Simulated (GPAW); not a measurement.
# Hf2COS MXene monolayer: dipole along the normal against field, fitted and tested on a withheld row

System: Hf2COS MXene monolayer, 1 S, 2 Hf, 1 C and 1 O in the cell. Cell as run: a = 3.343, b = 3.343, c = 19.211 Å, angles 90.0, 90.0, 120.0°, 5 atoms. From the study “Hf2COS MXene monolayer in an electric field”.

Method: GPAW, PAW setups; layer in a repeated cell with vacuum, relaxation of atoms and in-plane cell; induced dipole against applied field (GPAW 26.7.0). Settings shared by all rows: cutoff 500 eV. The relaxation of atoms and cell ran in a fully periodic cell without the dipole layer, so the atoms of this polar layer felt a small spurious field. The layer's cell and atoms come from the relaxation; spin-orbit coupling and temperature are left out.

Results; the value marked ? is withheld:

| field (V/Å) | dipole along the normal (e·Å) |
| --- | --- |
| -0.2 | 0.002898 |
| -0.1 | 0.03825 |
| -0.05 | 0.05592 |
| 0 | ? |
| 0.05 | 0.09126 |
| 0.1 | 0.1089 |
| 0.2 | 0.1442 |
| 0.3 | 0.1796 |

**Question.** Choose a law, fit it, and give the withheld dipole along the normal (field = 0 V/Å).

**Law.** In a weak field the induced dipole is proportional to the field, so the points should lie on a straight line whose intercept is the permanent dipole. In symbols, p = c0 + c1 F, with dipole along the normal in e·Å.

**Fit.** Least squares on 7 rows: the means are 0.0428571 for F and 0.0887183 for the value; the sums about the means are Sxx = 0.182143 and Sxy = 0.0643569. So c1 = Sxy/Sxx = 0.353332 and c0 = 0.0887183 − c1 × 0.0428571 = 0.073575.

| field (V/Å) | computed | fit | computed − fit |
| --- | --- | --- | --- |
| -0.2 | 0.002898 | 0.002909 | -1.1e-5 |
| -0.1 | 0.03825 | 0.03824 | 8.2e-6 |
| -0.05 | 0.05592 | 0.05591 | 1.2e-5 |
| 0.05 | 0.09126 | 0.09124 | 1.8e-5 |
| 0.1 | 0.1089 | 0.1089 | -8.2e-6 |
| 0.2 | 0.1442 | 0.1442 | -4.1e-5 |
| 0.3 | 0.1796 | 0.1796 | 2.5e-5 |

The slope, 0.353 e Å²/V, is the response of the cell; times 14.40 eV Å it is a polarisability volume α of 5.09 Å³. Over the cell's area of 9.681 Å², 4πα/A = 6.6 Å, which in a slab model is d (1 − 1/ε).

**Prediction.** At field = 0 V/Å the law predicts 0.07358 e·Å. The computed value is 0.07349 e·Å, 8.5e-5 below the prediction (0.1 % of it). The row lies between fitted rows, so this is an interpolation.

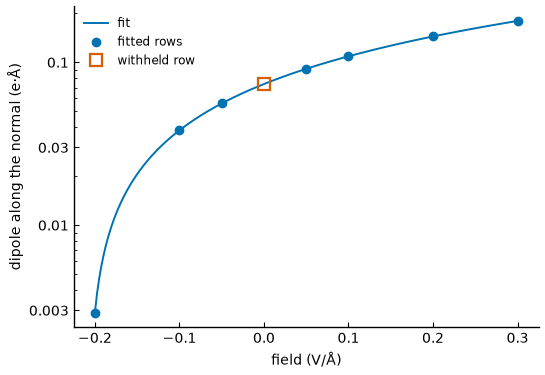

The rows, the fitted law and the withheld row.

Measured cost of this study's runs, whether or not they are used above (GPAW, whole script, PBE, Hf2CSO, 5 atoms, k-mesh 12×12, cutoff 500 eV): 8 runs, 59 s to 6.2 min each, on 1 thread of AMD EPYC 7R13 (Zen 3), shared host.

[Hosts, paths, dates, database ids (printed as entryN), source tags and the programs' standing remarks are cut or masked in the printed files.]
